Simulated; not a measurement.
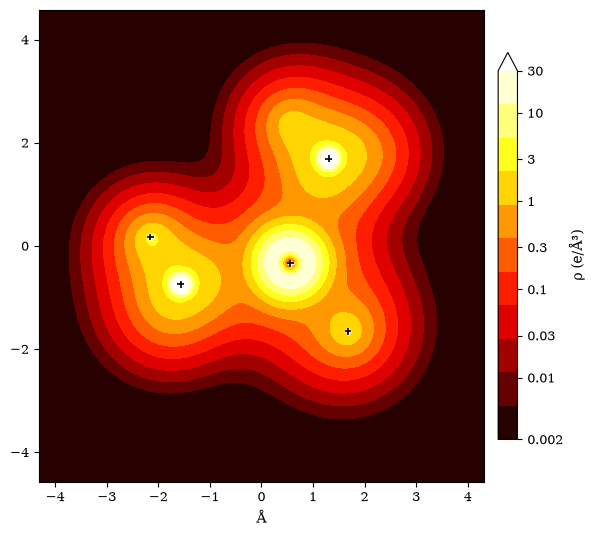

The electron density on a plane through atoms (crosses mark nuclei in the plane).

Level of theory: RKS PBE0-D4/def2-TZVPP.

Candidates:
A. H$_{5}$NOSi···HCl
B. C$_{2}$H$_{7}$In
C. CH$_{7}$NSSi

> Which system is this?

Candidate B: C$_{2}$H$_{7}$In on the plane of atoms H2, In1 and C5, which holds In, H and C. C–In (2.16 Å): the density is about 0.67 e/Å³ at the midpoint. C–H (1.09 Å): the density is about 1.9 e/Å³ at the midpoint.

Time and hardware: 3 timed runs behind this (PBE0-D4/def2-TZVPP; inputs of 10 to 11 atoms) took 1.8 to 2.7 s of wall time each, on 4 threads of Arm Neoverse V2. The hosts were shared, so the times are rough. The program was a development build.
